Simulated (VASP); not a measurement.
# Si in VASP: how settings move the PBE single point

Aim: see what changed inputs do to the PBE single point of Si (diamond), under +4.0 % strain along x alone.

Code: VASP 6.6.1. PAW datasets, plane waves. No spin polarisation and no zero-point or thermal motion.

## (1) The structure to begin with

The cell comes from an earlier relaxation with r2SCAN in another program, then strained, with the atoms relaxed again.

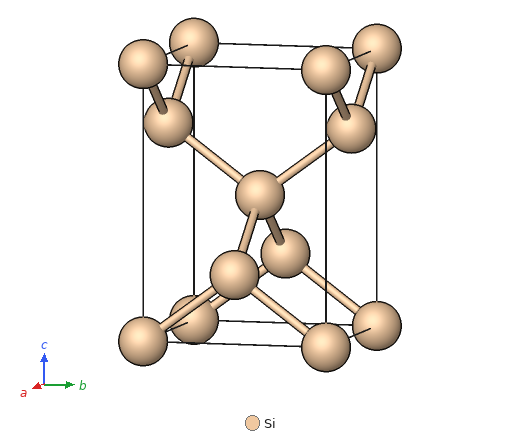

The structure, slightly off an axis: silicon light orange. The conventional cell is drawn.

As a file:

```cif
data_structure
_symmetry_space_group_name_H-M 'P 1'
_symmetry_Int_Tables_number 1
_cell_length_a 3.8497
_cell_length_b 3.9274
_cell_length_c 3.9274
_cell_angle_alpha 58.695
_cell_angle_beta 60.653
_cell_angle_gamma 60.653
_cell_volume 41.96
loop_
_atom_site_label
_atom_site_type_symbol
_atom_site_fract_x
_atom_site_fract_y
_atom_site_fract_z
_atom_site_occupancy
Si1 Si 0.00000 0.00000 0.00000 1
Si2 Si 0.25000 0.25000 0.25000 1
```

## (2) The reference run

INCAR

```
ENCUT = 520.000000
SIGMA = 0.020000
EDIFF = 1.00e-07
GGA = PE
PREC = Accurate
IBRION = -1
ISIF = 2
ISMEAR = -1
NBANDS = 11
NELM = 120
NSW = 0
LASPH = .TRUE.
LCHARG = .TRUE.
LELF = .TRUE.
LWAVE = .FALSE.
LREAL = .FALSE.
```

KPOINTS

```
KPOINTS created by Atomic Simulation Environment
0
Gamma
8 8 8
0 0 0
```

POSCAR

```
Si
 1.0000000000000000
     0.0000000000000000    2.7221188957000000    2.7221188957000000
     2.8310036515000001    0.0000000000000000    2.7221188957000000
     2.8310036515000001    2.7221188957000000    0.0000000000000000
 Si
   2
Cartesian
  0.0000000000000000  0.0000000000000000  0.0000000000000000
  1.4155018257499998  1.3610594478499998  1.3610594478499998
```

A file KPOINTS_OPT adds named points for the levels; it doesn't enter the self-consistent loop.

Potentials: the recommended PBE PAW datasets, 8 valence electrons.

Started as:

```sh
> mpirun -np 1 vasp_std
```

The closing lines of the self-consistent loop in OSZICAR:

```text
DAV:  11    -0.108253109257E+02   -0.90553E-06   -0.20842E-06  1596   0.746E-03    0.297E-03
DAV:  12    -0.108253110668E+02   -0.14110E-06   -0.43665E-07  1466   0.411E-03    0.173E-03
DAV:  13    -0.108253111138E+02   -0.46963E-07   -0.38287E-09   949   0.431E-04
   1 F= -.10825311E+02 E0= -.10825311E+02  d E =-.331042E-07
```

Wall time 31 s (1 MPI rank of Intel Xeon Platinum 8488C, shared host); peak memory 0.18 GiB.

It gives: energy (σ→0) -10.8253 eV, pressure -2.21 GPa, gap on the mesh 0.48 eV.

## (3) Try 1

INCAR

```
ENCUT = 520.000000
SIGMA = 0.020000
EDIFF = 1.00e-07
GGA = PE
PREC = Accurate
IBRION = -1
ISIF = 2
ISMEAR = -1
NBANDS = 11
NSW = 0
LASPH = .TRUE.
LCHARG = .FALSE.
LWAVE = .FALSE.
LREAL = .FALSE.
AMIX = 0.2
NELM = 55
```

KPOINTS

```
KPOINTS created by Atomic Simulation Environment
0
Gamma
10 10 10
0 0 0
```

POSCAR is that of step 2.

Started as:

```sh
> mpirun -np 1 vasp_std
```

Standard output, without the iteration lines:

```text
POSCAR found type information on POSCAR Si
 POSCAR found :  1 types and       2 ions
 LDA part: xc-table for (Slater+PW92), standard interpolation
 POSCAR, INCAR and KPOINTS ok, starting setup
 FFT: planning ... GRIDC
 FFT: planning ... GRID_SOFT
 FFT: planning ... GRID
 WAVECAR not read
 entering main loop
```

OSZICAR:

```text
N       E                     dE             d eps       ncg     rms          rms(c)
DAV:   1     0.607686026545E+01    0.60769E+01   -0.31171E+03  2244   0.556E+02
DAV:   2    -0.104158380563E+02   -0.16493E+02   -0.15810E+02  2973   0.812E+01
DAV:   3    -0.109781398381E+02   -0.56230E+00   -0.56060E+00  2913   0.127E+01
DAV:   4    -0.109824415862E+02   -0.43017E-02   -0.43012E-02  2722   0.139E+00
DAV:   5    -0.109824851342E+02   -0.43548E-04   -0.43547E-04  2865   0.131E-01    0.458E+00
DAV:   6    -0.109236450368E+02    0.58840E-01   -0.14321E-02  2618   0.491E-01    0.369E+00
DAV:   7    -0.108263902033E+02    0.97255E-01   -0.21873E-01  2496   0.200E+00    0.200E-01
DAV:   8    -0.108276307437E+02   -0.12405E-02   -0.69178E-03  2625   0.459E-01    0.139E-01
DAV:   9    -0.108283374024E+02   -0.70666E-03   -0.78280E-04  2598   0.155E-01    0.987E-02
DAV:  10    -0.108283571408E+02   -0.19738E-04   -0.14722E-05  2896   0.248E-02    0.589E-02
DAV:  11    -0.108284266691E+02   -0.69528E-04   -0.11190E-04  2525   0.557E-02    0.182E-02
DAV:  12    -0.108284268690E+02   -0.19987E-06   -0.61215E-07  2797   0.525E-03    0.205E-02
DAV:  13    -0.108284267859E+02    0.83084E-07   -0.43003E-08  1972   0.138E-03
   1 F= -.10828427E+02 E0= -.10828427E+02  d E =-.333834E-07
```

From OUTCAR:

```text
k-points           NKPTS =    102   k-points in BZ     NKDIM =    102   number of bands    NBANDS=     11

   NELECT =       8.0000    total number of electrons

   dimension x,y,z NGX =    30 NGY =   30 NGZ =   30
   dimension x,y,z NGXF=    60 NGYF=   60 NGZF=   60

  energy-cutoff  :      520.00
  volume of cell :       41.96
      direct lattice vectors                 reciprocal lattice vectors
     0.000000000  2.722118896  2.722118896    -0.176615809  0.183680441  0.183680441
     2.831003652  0.000000000  2.722118896     0.176615809 -0.183680441  0.183680441
     2.831003652  2.722118896  0.000000000     0.176615809  0.183680441 -0.183680441

 k-points in reciprocal lattice and weights: KPOINTS created by Atomic Simulation Env
   0.00000000  0.00000000  0.00000000       0.001
   0.10000000  0.00000000  0.00000000       0.008
   0.20000000  0.00000000  0.00000000       0.008
   0.30000000  0.00000000  0.00000000       0.008
   0.40000000  0.00000000  0.00000000       0.008
   0.50000000  0.00000000  0.00000000       0.004
   0.10000000  0.10000000  0.00000000       0.004
   0.20000000  0.10000000  0.00000000       0.016
[... 94 more k-points ...]

 E-fermi :   5.6811

 k-point     1 :       0.0000    0.0000    0.0000
  band No.  band energies     occupation
      1      -6.2769      2.00000
      2       5.1777      2.00000
      3       5.4613      1.99997
      4       5.4613      1.99997
      5       7.8696      0.00000
      6       7.8696      0.00000
      7       8.0140      0.00000
      8       8.1870      0.00000
      9      12.7072      0.00000
     10      13.1441      0.00000
     11      13.4092      0.00000

 k-point     2 :       0.1000    0.0000    0.0000
  band No.  band energies     occupation
      1      -6.1511      2.00000
      2       4.2119      2.00000
      3       5.0851      2.00000
      4       5.2832      2.00000
      5       7.7888      0.00000
      6       8.1523      0.00000
      7       8.2525      0.00000
      8       9.2387      0.00000
      9      12.4166      0.00000
     10      13.0176      0.00000
     11      13.6642      0.00000

 k-point     3 :       0.2000    0.0000    0.0000
  band No.  band energies     occupation
      1      -5.7800      2.00000
      2       2.4096      2.00000
      3       4.6851      2.00000
      4       4.9420      2.00000
      5       7.3996      0.00000
      6       8.6858      0.00000
      7       8.7012      0.00000
      8      11.0061      0.00000
      9      12.2533      0.00000
     10      12.5915      0.00000
     11      14.3674      0.00000

 k-point     4 :       0.3000    0.0000    0.0000
  band No.  band energies     occupation
      1      -5.1908      2.00000
      2       0.6875      2.00000
      3       4.3325      2.00000
      4       4.6441      2.00000
      5       7.0242      0.00000
      6       8.8249      0.00000
      7       8.9616      0.00000
      8      12.6065      0.00000
      9      12.9288      0.00000
     10      12.9601      0.00000
     11      14.1422      0.00000

[... the tables of k-points 5 to 102 left out ...]

  Total       -1.2745778     -0.2284713     -0.2284713      0.0000000      0.0000000      0.0000000
  in kB      -48.6734735     -8.7248420     -8.7248420      0.0000000      0.0000000      0.0000000
  external PRESSURE =     -22.0410525 kB  Pullay stress =       0.0000000 kB

 POSITION                                       TOTAL-FORCE (eV/Angst)
 -----------------------------------------------------------------------------------
      0.00000      0.00000      0.00000         0.000000     -0.000000     -0.000000
      1.41550      1.36106      1.36106        -0.000000      0.000000      0.000000
 -----------------------------------------------------------------------------------
    total drift:                               -0.000000     -0.000000      0.000000

  FREE ENERGIE OF THE ION-ELECTRON SYSTEM (eV)
  ---------------------------------------------------
  free  energy   TOTEN  =       -10.8284267859 eV

  energy  without entropy=      -10.8284267525  energy(sigma->0) =      -10.82842677
```

Wall time 46 s (1 MPI rank of Intel Xeon Platinum 8488C, shared host); peak memory 0.18 GiB.

Changed: AMIX = 0.2, NELM = 55, mesh 10×10×10. The run ends normally. Against the reference the energy moves by -1.6 meV/atom; the gap on the mesh goes from 0.48 to 0.45 eV.

## (4) Try 2

INCAR

```
ENCUT = 520.000000
EDIFF = 1.00e-07
GGA = PE
PREC = Accurate
IBRION = -1
ISIF = 2
NBANDS = 11
NSW = 0
LASPH = .TRUE.
LCHARG = .FALSE.
LWAVE = .FALSE.
LREAL = .FALSE.
AMIX = 0.2
BMIX = 0.0001
ISMEAR = 1
SIGMA = 0.5
NELM = 89
```

KPOINTS is that of step 2.

POSCAR is that of step 2.

Started as:

```sh
> mpirun -np 1 vasp_std
```

Standard output, without the iteration lines:

```text
POSCAR found type information on POSCAR Si
 POSCAR found :  1 types and       2 ions
 LDA part: xc-table for (Slater+PW92), standard interpolation
 POSCAR, INCAR and KPOINTS ok, starting setup
 FFT: planning ... GRIDC
 FFT: planning ... GRID_SOFT
 FFT: planning ... GRID
 WAVECAR not read
 entering main loop
```

OSZICAR:

```text
N       E                     dE             d eps       ncg     rms          rms(c)
DAV:   1     0.567638399548E+01    0.56764E+01   -0.31229E+03  1298   0.554E+02
DAV:   2    -0.104897977582E+02   -0.16166E+02   -0.15577E+02  1635   0.833E+01
DAV:   3    -0.109743245849E+02   -0.48453E+00   -0.48335E+00  1733   0.120E+01
DAV:   4    -0.109778071069E+02   -0.34825E-02   -0.34820E-02  1524   0.129E+00
DAV:   5    -0.109778461448E+02   -0.39038E-04   -0.39038E-04  1673   0.129E-01    0.459E+00
DAV:   6    -0.109084333290E+02    0.69413E-01   -0.22198E-02  1490   0.612E-01    0.367E+00
DAV:   7    -0.108236325735E+02    0.84801E-01   -0.21876E-01  1454   0.202E+00    0.543E-01
DAV:   8    -0.108222894250E+02    0.13431E-02   -0.84227E-03  1466   0.474E-01    0.152E-01
DAV:   9    -0.108223114597E+02   -0.22035E-04   -0.23958E-04  1613   0.899E-02    0.107E-01
DAV:  10    -0.108223365934E+02   -0.25134E-04   -0.15557E-05  1539   0.236E-02    0.371E-02
DAV:  11    -0.108223388516E+02   -0.22582E-05   -0.24840E-05  1477   0.245E-02    0.622E-03
DAV:  12    -0.108223388893E+02   -0.37747E-07   -0.38750E-07  1571   0.396E-03
   1 F= -.10822339E+02 E0= -.10825489E+02  d E =0.945029E-02
```

From OUTCAR:

```text
k-points           NKPTS =     59   k-points in BZ     NKDIM =     59   number of bands    NBANDS=     11

   NELECT =       8.0000    total number of electrons

   dimension x,y,z NGX =    30 NGY =   30 NGZ =   30
   dimension x,y,z NGXF=    60 NGYF=   60 NGZF=   60

  energy-cutoff  :      520.00
  volume of cell :       41.96
      direct lattice vectors                 reciprocal lattice vectors
     0.000000000  2.722118896  2.722118896    -0.176615809  0.183680441  0.183680441
     2.831003652  0.000000000  2.722118896     0.176615809 -0.183680441  0.183680441
     2.831003652  2.722118896  0.000000000     0.176615809  0.183680441 -0.183680441

 k-points in reciprocal lattice and weights: KPOINTS created by Atomic Simulation Env
   0.00000000  0.00000000  0.00000000       0.002
   0.12500000  0.00000000  0.00000000       0.016
   0.25000000  0.00000000  0.00000000       0.016
   0.37500000  0.00000000  0.00000000       0.016
   0.50000000  0.00000000  0.00000000       0.008
   0.12500000  0.12500000  0.00000000       0.008
   0.25000000  0.12500000  0.00000000       0.031
   0.37500000  0.12500000 -0.00000000       0.031
[... 51 more k-points ...]

 E-fermi :   5.6784

 k-point     1 :       0.0000    0.0000    0.0000
  band No.  band energies     occupation
      1      -6.2746      2.00000
      2       5.1806      2.04932
      3       5.4641      1.65685
      4       5.4641      1.65685
      5       7.8712     -0.00000
      6       7.8712     -0.00000
      7       8.0157     -0.00000
      8       8.1901     -0.00000
      9      12.7087     -0.00000
     10      13.1469     -0.00000
     11      13.4106     -0.00000

 k-point     2 :       0.1250    0.0000    0.0000
  band No.  band energies     occupation
      1      -6.0785      2.00000
      2       3.7760      2.00000
      3       4.9911      2.06533
      4       5.2046      2.03758
      5       7.7046     -0.00000
      6       8.2854     -0.00000
      7       8.3732     -0.00000
      8       9.6745     -0.00000
      9      12.3243     -0.00000
     10      12.8747     -0.00000
     11      13.9100     -0.00000

 k-point     3 :       0.2500    0.0000    0.0000
  band No.  band energies     occupation
      1      -5.5071      2.00000
      2       1.5258      2.00000
      3       4.4987      2.00424
      4       4.7839      2.02972
      5       7.2026     -0.00014
      6       8.8155     -0.00000
      7       8.8780     -0.00000
      8      11.8596     -0.00000
      9      12.4935     -0.00000
     10      12.6407     -0.00000
     11      14.2546     -0.00000

 k-point     4 :       0.3750    0.0000    0.0000
  band No.  band energies     occupation
      1      -4.6549      2.00000
      2      -0.4151      2.00000
      3       4.1512      2.00014
      4       4.4948      2.00411
      5       6.8253     -0.00553
      6       8.7439     -0.00000
      7       8.9448     -0.00000
      8      13.1527     -0.00000
      9      13.7694     -0.00000
     10      13.8584     -0.00000
     11      14.7681     -0.00000

[... the tables of k-points 5 to 59 left out ...]

  Total       -1.2714481     -0.2282548     -0.2282548      0.0000000      0.0000000      0.0000000
  in kB      -48.5539554     -8.7165748     -8.7165748      0.0000000      0.0000000      0.0000000
  external PRESSURE =     -21.9957017 kB  Pullay stress =       0.0000000 kB

 POSITION                                       TOTAL-FORCE (eV/Angst)
 -----------------------------------------------------------------------------------
      0.00000      0.00000      0.00000         0.000000      0.000000      0.000000
      1.41550      1.36106      1.36106        -0.000000     -0.000000     -0.000000
 -----------------------------------------------------------------------------------
    total drift:                               -0.000000     -0.000000     -0.000000

  FREE ENERGIE OF THE ION-ELECTRON SYSTEM (eV)
  ---------------------------------------------------
  free  energy   TOTEN  =       -10.8223388893 eV

  energy  without entropy=      -10.8317891811  energy(sigma->0) =      -10.82548899
```

Run time: 26 s. Hardware: 1 MPI rank of Intel Xeon Platinum 8488C, shared host; peak memory 0.17 GiB.

Changed: AMIX = 0.2, BMIX = 0.0001, ISMEAR = 1, SIGMA = 0.5, NELM = 89. VASP runs to the end. Against the reference the energy moves by -0.1 meV/atom. Methfessel–Paxton smearing doesn't suit an insulator: it can give occupations over two and under zero at the band edges, with a Fermi level inside a band.

## (5) Try 3

INCAR

```
ENCUT = 520.000000
EDIFF = 1.00e-07
GGA = PE
PREC = Accurate
IBRION = -1
ISIF = 2
NELM = 120
NSW = 0
LASPH = .TRUE.
LCHARG = .FALSE.
LWAVE = .FALSE.
LREAL = .FALSE.
ISMEAR = 0
SIGMA = 0.2
NBANDS = 8
NELECT = 7.5
```

KPOINTS is that of step 2.

POSCAR is that of step 2.

Started as:

```sh
> mpirun -np 1 vasp_std
```

Printed to the terminal (iteration lines stand in OSZICAR):

```text
POSCAR found type information on POSCAR Si
 POSCAR found :  1 types and       2 ions
 LDA part: xc-table for (Slater+PW92), standard interpolation
 POSCAR, INCAR and KPOINTS ok, starting setup
 FFT: planning ... GRIDC
 FFT: planning ... GRID_SOFT
 FFT: planning ... GRID
 WAVECAR not read
 entering main loop
 the old and the new charge density differ
    0.417E+00
```

OSZICAR:

```text
N       E                     dE             d eps       ncg     rms          rms(c)
DAV:   1     0.247961168918E+01    0.24796E+01   -0.27145E+03   944   0.637E+02
DAV:   2    -0.128678110824E+02   -0.15347E+02   -0.15140E+02  1440   0.745E+01
DAV:   3    -0.130644417058E+02   -0.19663E+00   -0.19422E+00  1232   0.103E+01
DAV:   4    -0.130653392099E+02   -0.89750E-03   -0.89747E-03  1544   0.805E-01
DAV:   5    -0.130653397504E+02   -0.54042E-06   -0.54021E-06  1192   0.172E-02    0.417E+00
DAV:   6    -0.131611165233E+02   -0.95777E-01   -0.19975E-02  1120   0.806E-01    0.243E+00
DAV:   7    -0.131415125486E+02    0.19604E-01   -0.52408E-02  1048   0.137E+00    0.253E-01
DAV:   8    -0.131415457457E+02   -0.33197E-04   -0.91453E-04  1304   0.233E-01    0.113E-01
DAV:   9    -0.131418511877E+02   -0.30544E-03   -0.69773E-04  1048   0.168E-01    0.254E-02
DAV:  10    -0.131418391559E+02    0.12032E-04   -0.18571E-05  1416   0.267E-02    0.873E-03
DAV:  11    -0.131418401252E+02   -0.96927E-06   -0.52881E-06  1168   0.150E-02    0.347E-03
DAV:  12    -0.131418408241E+02   -0.69893E-06   -0.76991E-07  1456   0.563E-03    0.413E-03
DAV:  13    -0.131418406592E+02    0.16490E-06   -0.56681E-08   704   0.158E-03    0.412E-04
DAV:  14    -0.131418405898E+02    0.69411E-07   -0.57424E-09   600   0.559E-04
   1 F= -.13141841E+02 E0= -.13131867E+02  d E =-.199471E-01
```

Parts of OUTCAR:

```text
k-points           NKPTS =     59   k-points in BZ     NKDIM =     59   number of bands    NBANDS=      8

   NELECT =       7.5000    total number of electrons

   dimension x,y,z NGX =    30 NGY =   30 NGZ =   30
   dimension x,y,z NGXF=    60 NGYF=   60 NGZF=   60

  energy-cutoff  :      520.00
  volume of cell :       41.96
      direct lattice vectors                 reciprocal lattice vectors
     0.000000000  2.722118896  2.722118896    -0.176615809  0.183680441  0.183680441
     2.831003652  0.000000000  2.722118896     0.176615809 -0.183680441  0.183680441
     2.831003652  2.722118896  0.000000000     0.176615809  0.183680441 -0.183680441

 k-points in reciprocal lattice and weights: KPOINTS created by Atomic Simulation Env
   0.00000000  0.00000000  0.00000000       0.002
   0.12500000  0.00000000  0.00000000       0.016
   0.25000000  0.00000000  0.00000000       0.016
   0.37500000  0.00000000  0.00000000       0.016
   0.50000000  0.00000000  0.00000000       0.008
   0.12500000  0.12500000  0.00000000       0.008
   0.25000000  0.12500000  0.00000000       0.031
   0.37500000  0.12500000 -0.00000000       0.031
[... 51 more k-points ...]

 E-fermi :   4.1935

 k-point     1 :       0.0000    0.0000    0.0000
  band No.  band energies     occupation
      1      -6.2572      2.00000
      2       5.0997      0.00000
      3       5.3915      0.00000
      4       5.3915      0.00000
      5       7.9445      0.00000
      6       7.9445      0.00000
      7       8.0884      0.00000
      8       8.1068      0.00000

 k-point     2 :       0.1250    0.0000    0.0000
  band No.  band energies     occupation
      1      -6.0632      2.00000
      2       3.7339      1.99884
      3       4.9283      0.00000
      4       5.1456      0.00000
      5       7.7460      0.00000
      6       8.3444      0.00000
      7       8.4312      0.00000
      8       9.6263      0.00000

 k-point     3 :       0.2500    0.0000    0.0000
  band No.  band energies     occupation
      1      -5.4993      2.00000
      2       1.5162      2.00000
      3       4.4489      0.07087
      4       4.7359      0.00013
      5       7.2545      0.00000
      6       8.8887      0.00000
      7       8.9414      0.00000
      8      11.8504      0.00000

 k-point     4 :       0.3750    0.0000    0.0000
  band No.  band energies     occupation
      1      -4.6631      2.00000
      2      -0.3953      2.00000
      3       4.1061      1.46321
      4       4.4490      0.07078
      5       6.8816      0.00000
      6       8.8521      0.00000
      7       9.0451      0.00000
      8      13.3974      0.00000

 k-point     5 :       0.5000    0.0000    0.0000
  band No.  band energies     occupation
      1      -4.0850      2.00000
      2      -1.3405      2.00000
      3       3.9865      1.85673
      4       4.3509      0.26561
      5       6.7489      0.00000
      6       8.7640      0.00000
      7       8.9839      0.00000
      8      13.3800      0.00000

[... the tables of k-points 6 to 59 left out ...]

  Total       -5.2063171     -5.1006000     -5.1006000      0.0000000      0.0000000     -0.0000000
  in kB     -198.8184065   -194.7812909   -194.7812909      0.0000000      0.0000000     -0.0000000
  external PRESSURE =    -196.1269961 kB  Pullay stress =       0.0000000 kB

 POSITION                                       TOTAL-FORCE (eV/Angst)
 -----------------------------------------------------------------------------------
      0.00000      0.00000      0.00000         0.000000     -0.000000     -0.000000
      1.41550      1.36106      1.36106         0.000000      0.000000      0.000000
 -----------------------------------------------------------------------------------
    total drift:                               -0.000000     -0.000000     -0.000000

  FREE ENERGIE OF THE ION-ELECTRON SYSTEM (eV)
  ---------------------------------------------------
  free  energy   TOTEN  =       -13.1418405898 eV

  energy  without entropy=      -13.1218934976  energy(sigma->0) =      -13.13186704
```

Wall time 22 s (1 MPI rank of Intel Xeon Platinum 8488C, shared host); peak memory 0.16 GiB.

Changed: ISMEAR = 0, SIGMA = 0.2, NBANDS = 8, NELECT = 7.5. VASP runs to the end. Its total energy is on another scale than the reference's; the pressure goes from -2.2 to -19.6 GPa. The pressure of a charged cell depends on the background and is no physical response. The cell is charged, with a uniform background to balance it.

(Part 1 of 2 ends here.)
